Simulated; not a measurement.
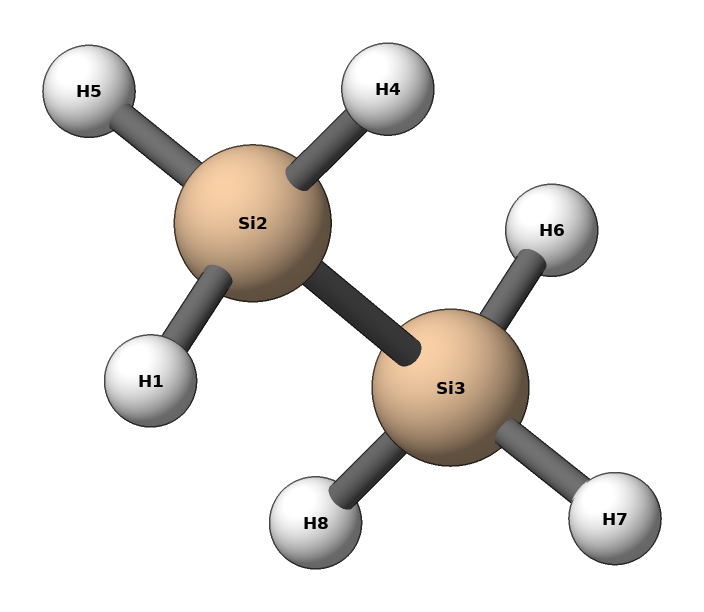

The questions are on Mulliken charges. Computed geometry: PBE0-D4/def2-TZVP optimisation. Method: RKS PBE0-D4/def2-TZVP.

Give the Mulliken charges atom by atom.

| atom | value (e) |
| --- | --- |
| H1 | −0.01 |
| Si2 | 0.03 |
| Si3 | 0.03 |
| H4 | −0.01 |
| H5 | −0.01 |
| H6 | −0.01 |
| H7 | −0.01 |
| H8 | −0.01 |

Mulliken values depend strongly on the basis set and can even reverse the polarity of a bond.

The PBE0-D4/def2-TZVP vibrational analysis behind this (8 atoms in its input) took 25 s (wall time) on 4 threads of Arm Neoverse V1. The host was shared with other jobs. The program was a development build.
